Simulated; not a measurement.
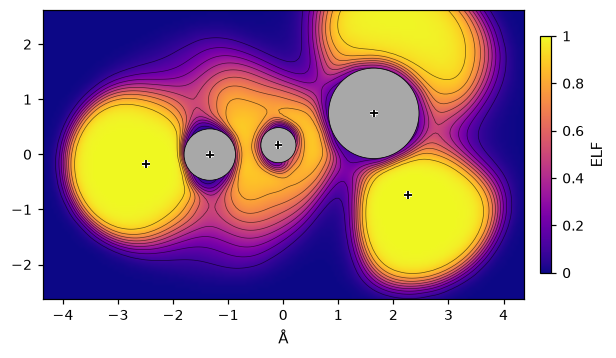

The ELF on a plane through atoms (crosses mark nuclei in the plane; grey discs cover the cores).

Computed with an electronic-structure code, isolated molecule in a Gaussian basis; Kohn-Sham density functional theory, functional PBE0.

Candidates:
A. C₄H₅FO₂Si
B. BGeH₂N (SMILES B=[N+]=[GeH-])
C. C₂H₆ClGa (SMILES C[CH2][GaH][Cl])

### Which candidate gave the map?

Candidate B: BGeH₂N on the molecular plane, which holds B, Ge, N and H. B–N (1.26 Å): the ELF peaks at about 0.85 between the atoms, as expected for a short, strongly polar bond. Ge–N (1.82 Å): the ELF peaks at about 0.90 in the valence shell of N, 0.6 Å from its nucleus, and is about 0.40 at the midpoint.

Run times: 3 timed runs behind this (inputs of 5 to 13 atoms) took 2.4 to 9.6 s of wall time each, on 2 to 4 threads of Arm Neoverse V1. The hosts were shared with other jobs. The program was a development build.
